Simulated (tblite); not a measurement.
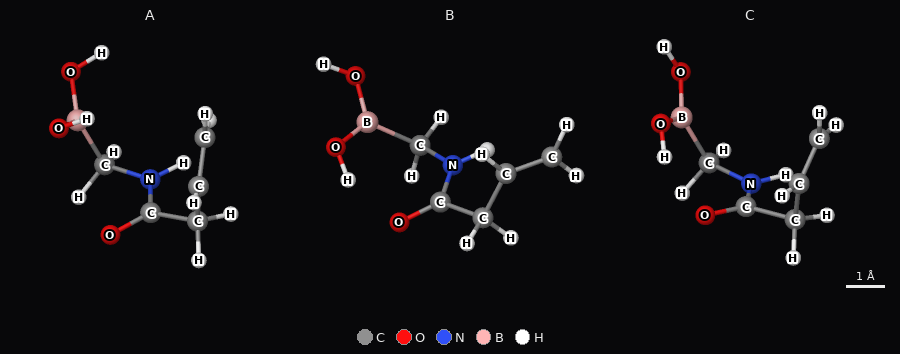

3 geometries from one relaxation of C$_{5}$H$_{10}$BNO$_{3}$, in shuffled order. A ball-and-stick model, seen from a free direction.

These are results of tblite, GFN2-xTB geometry optimisation, gas phase, not measurements. 

Put them in the order of the run, from the start to the converged end.

A, C, B. They are steps 0, 94, 219, at +223.9 kJ/mol, +7.48 kJ/mol relative to the last. Over 219 geometry steps the energy falls by 223.9 kJ/mol. An H atom moves most after the best rigid fit: 2.33 Å. By element the largest moves are H 2.33 Å, C 1.38 Å, O 1.05 Å, N 0.62 Å, B 0.31 Å. Some distances before and after: B–O 1.456 → 1.341 Å, C–N 1.432 → 1.337 Å, C–O 1.279 → 1.222 Å, H–O 0.997 → 0.959 Å. Bond angles that change, for instance: B–O–H 103.9° → 113.8°, B–O–H 104.8° → 113.9°, C–C–N 121.2° → 113.8°. Groups turn about B–O by about 90°, B–O by about 90°, C–C by about 45°.

Cost: the GFN2-xTB geometry optimisation behind this (20 atoms in its input) took 1.7 s of wall time on one thread of Arm Neoverse V1, with a peak memory of 0.18 GiB. The host was shared with other jobs.
